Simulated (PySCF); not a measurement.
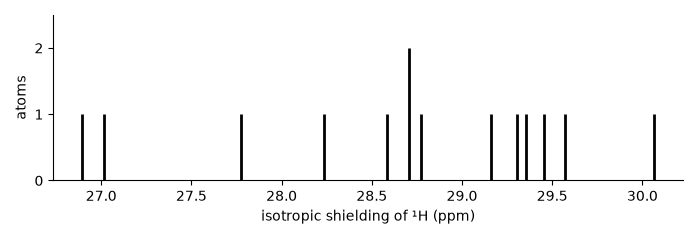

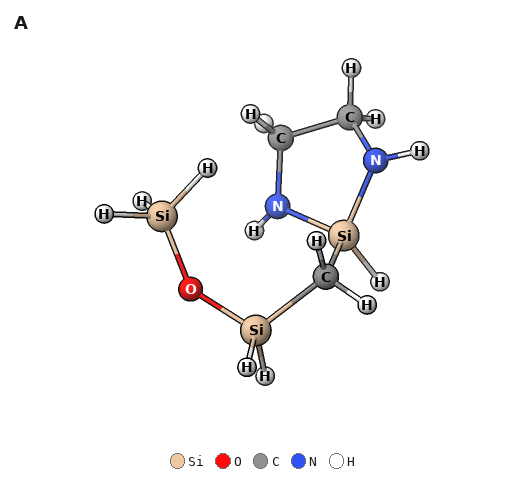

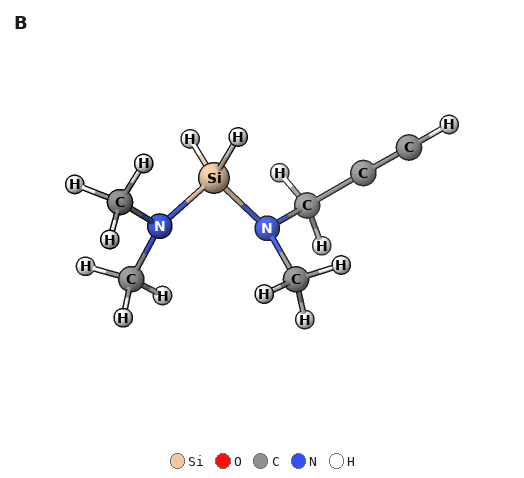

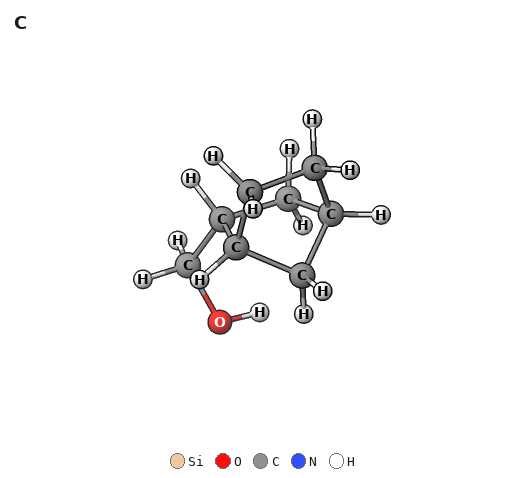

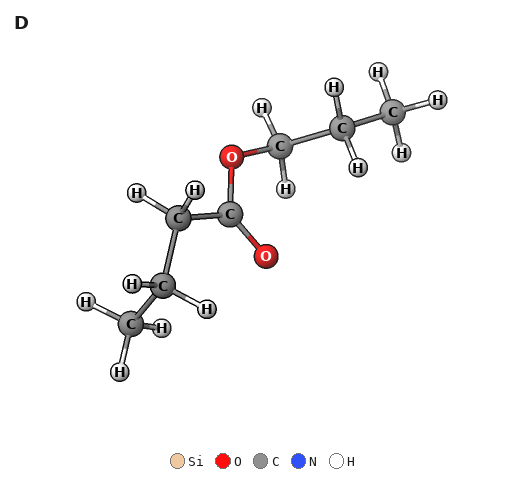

The sticks are computed shieldings of one of the molecules, for one fixed geometry (GFN2-xTB) with near-equal lines merged to their mean. Low shielding means a high chemical shift. Method: GIAO PBE0/pcSseg-1 NMR shielding, non-relativistic, gas phase (PySCF 2.14.0).

> Which molecule gives this pattern?

B, `C#CCN(C)[SiH2]N(C)C`. Its 14 H atoms give lines at 26.89, 27.02, 27.78, 28.23, 28.58, 28.70 (2 atoms), 28.77, 29.16, 29.30, 29.35, 29.45, 29.57, 30.07 ppm.

The geometry is semi-empirical. Around Si such bond lengths and angles can be off by a tenth of an ångström or more and by several degrees, and values that hang on the shape move with them.

Run times: 4 timed runs behind this (PBE0/pcSseg-1 NMR shielding; inputs of 23 atoms) needed 41 to 67 s of wall time each, on one thread (processor not recorded).
